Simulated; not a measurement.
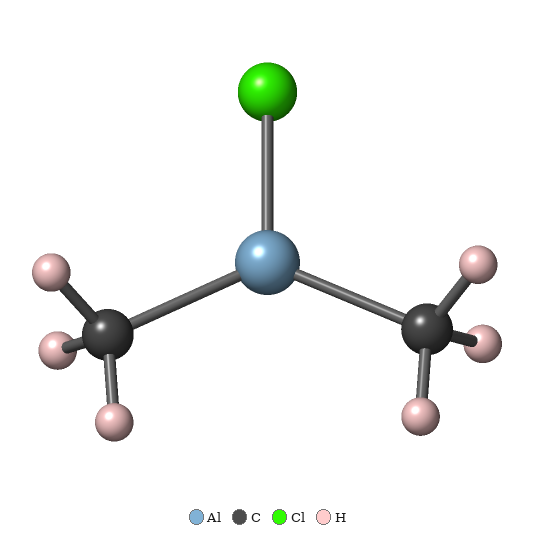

Harmonic vibrations computed with RKS PBE0-D4/def2-TZVP at a stationary point of the same level.

Question: Is this a minimum or a saddle point?

Answer: A minimum: no imaginary frequency, and the lowest mode lies at 32 cm⁻¹.

Question: List the wavenumbers.

Answer: 24 modes: 32, 41, 160, 160, 185, 455, 567, 602, 642, 693, 722, 749, 1220, 1221, 1434, 1437, 1442, 1443, 3039, 3040, 3115, 3115, 3133, 3134 cm⁻¹.

Cost: the PBE0-D4/def2-TZVP vibrational analysis behind this (10 atoms in its input) took 52 s on 8 threads of Arm Neoverse V1. The host was shared, and the program was a development build.
